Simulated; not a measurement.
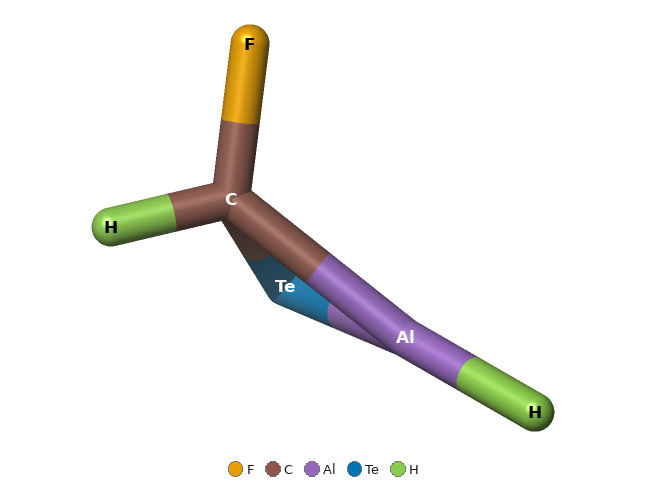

The picture shows the input geometry.

Input:

```yaml
crystal:
  periodic: [false, false, false]
  atoms:
    - {symbol: F, position_ang: [0.727531, -1.673586, -0.515512]}
    - {symbol: C, position_ang: [0.336254, -0.367837, -0.627771]}
    - {symbol: Al, position_ang: [-0.116041, 0.681943, 0.942089]}
    - {symbol: Te, position_ang: [-1.934978, -0.107107, -0.473762]}
    - {symbol: H, position_ang: [0.621737, 0.004443, -1.609613]}
    - {symbol: H, position_ang: [0.407495, 1.398045, 2.238367]}
basis:
  gaussian: {orbitals: def2-SVP}
magnetization: {spin_polarized: true, initial_magnetization: 0}
hamiltonian: {xc: {name: r2SCAN}, dispersion: rvv10}
md: {timestep: 1 fs, n_steps: 50, ensemble: nvt_langevin, temperature: 500, initial_velocities: maxwell_boltzmann, friction: 0.01, seed: 603}
```

Command:

```sh
dft run in.yaml --threads 2 --pin off --events-out ev --progress --plain --max-ram 4352MiB
```

Result (its end):

```
mean field -17668.56718092 eV, -649.3078677138 hartree, gradient 1.5e-5 eV, S^2 0.000000; 1 other end points of the search recorded, 0 dependent functions left out
the calculation of the forces begins
reference -17668.56719267 eV, -649.3078681456 hartree; 27, 27 occupied and 55, 55 virtual orbitals, 935 factors
md step    50: t =    50.00 fs  T =   291.3 K  F+E_penalty+E_count = -17668.56718092 eV  E_kin = 0.225910 eV  (35 SCF iters)
Total energy: -17668.56719267 eV, -649.3078681456 hartree
Atom 0 at     0.616166    -1.686996    -0.553878 Å, force     0.714327     0.717185    -0.261172 eV/Å
Atom 1 at     0.441042    -0.320032    -0.627927 Å, force     0.049056     0.025063    -0.684559 eV/Å
Atom 2 at    -0.182428     0.697902     0.943700 Å, force    -0.046406    -0.652208    -1.127620 eV/Å
Atom 3 at    -1.945523    -0.169891    -0.513153 Å, force     0.006874     0.436456    -0.068587 eV/Å
Atom 4 at     0.903082     0.146568    -1.600222 Å, force    -0.951906    -1.104406     1.299359 eV/Å
Atom 5 at     0.486302     1.755348     1.797786 Å, force     0.228054     0.577910     0.842579 eV/Å
Dipole moment:     0.169838     0.289462     0.257782 e Å
```

The calculation finished and met its thresholds.

Time and hardware: the run behind this (6 atoms in its input) took 6.2 min on 2 threads of Arm Neoverse V1. The host was shared, and the program was a development build.
